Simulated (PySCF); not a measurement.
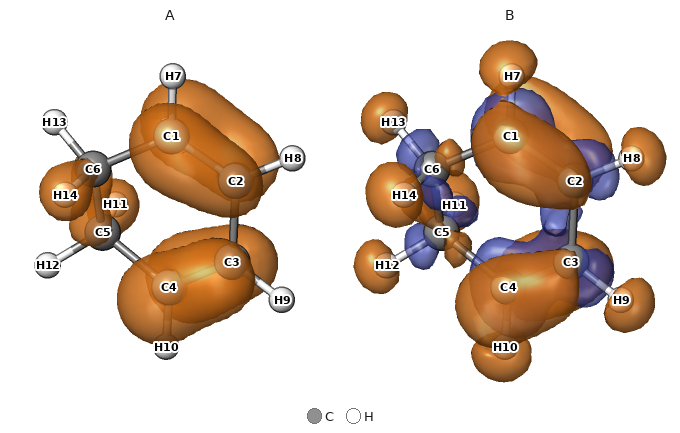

Figure 1: C6H8, SMILES `C1=CC=CCC1`. The Fukui function f⁻ from two separate SCF calculations and the density of the HOMO, at ±0.02 e/Å³ (orange positive, blue negative).

PySCF calculation, ωB97X/6-311+G**, gas phase; geometry: GFN2-xTB. No frequency check shows the geometry to be a minimum.

### Which panel is which, and how good is the frozen-orbital picture?

B is f⁻ (it has negative regions), A the HOMO density. The HOMO lies on C1 and C4 (22 % each) and C2 and C3 (16 % each); f⁻ (Hirshfeld-condensed) is largest on C1 and C4 (0.15 each) and C2 and C3 (0.11 each); the vertical ionisation energy is 8.20 eV (the stability of the cation's solution wasn't checked). Relaxation shifts 27 % of the electron between atoms. The orbital energy is −8.39 eV.

Time and hardware: the PySCF run behind this (14 atoms in its input) needed 78 s of wall time on one thread of Intel Xeon 6975P-C (Granite Rapids). The host was shared with other jobs.
